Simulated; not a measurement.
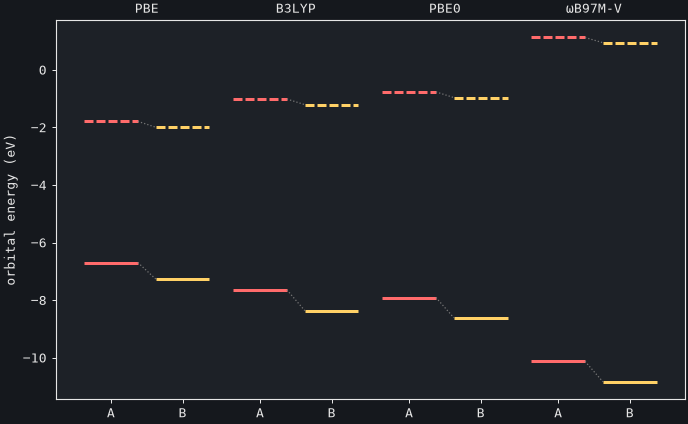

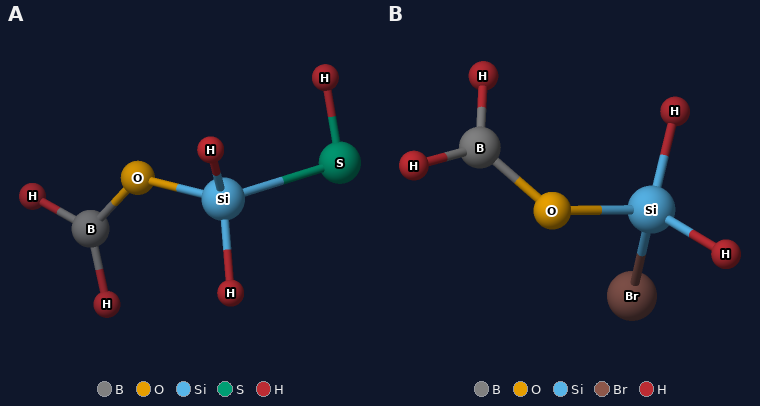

One change: A, BSiH₅SO (SMILES BO[SiH2]S), becomes B, BSiH₄OBr (SMILES BO[SiH2]Br). SH on Si is replaced by Br. HOMO (solid) and LUMO (dashed) computed in def2-TZVPP at PBE0-D4/def2-TZVP geometries, both minima by their frequencies, gas phase. Empty levels above zero depend strongly on the basis.

> What does the change do to HOMO and LUMO?

PBE: the HOMO falls by 0.57 eV, the LUMO falls by 0.20 eV, and the separation goes from 4.90 to 5.27 eV. B3LYP: the HOMO falls by 0.72 eV, the LUMO falls by 0.20 eV, and the separation goes from 6.63 to 7.15 eV. PBE0: the HOMO falls by 0.70 eV, the LUMO falls by 0.20 eV, and the separation goes from 7.14 to 7.65 eV. ωB97M-V: the HOMO falls by 0.71 eV, the LUMO falls by 0.18 eV, and the separation goes from 11.25 to 11.78 eV.

> Do the functionals agree on the effect?

They agree on the direction for both levels; the HOMO shift lies between −0.72 and −0.57 eV and the LUMO shift between −0.20 and −0.18 eV, while the separations themselves differ by up to 6.5 eV between functionals.

Note: one conformer of each flexible molecule.
